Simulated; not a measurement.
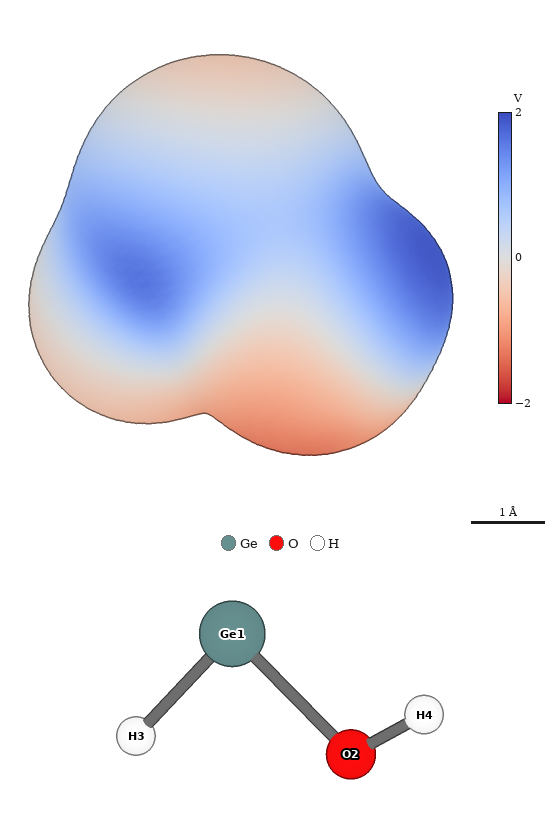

Figure 1: GeH2O. The molecular electrostatic potential painted on the density surface at 0.001 e/bohr³, seen at a tilt; the colour scale runs from red (negative) to blue (positive). The bare structure is drawn below in the same view.

Geometry: B3LYP/6-31G*.

All numbers below come from isolated molecule in a Gaussian basis; Kohn-Sham density functional theory, functional PBE0.

**Where is the surface potential most negative and most positive?**

The most negative region (about −1.3 V) lies over O2, the most positive (about +1.8 V) over H4. O2 is a likely acceptor of a hydrogen bond.

**What dipole moment does the calculation give?**

Its dipole moment is 1.43 D.

Cost: the run behind this (4 atoms in its input) needed 6.3 s of wall time on one thread of AMD EPYC (Zen 3). The host was shared with other jobs. The program was a development build.
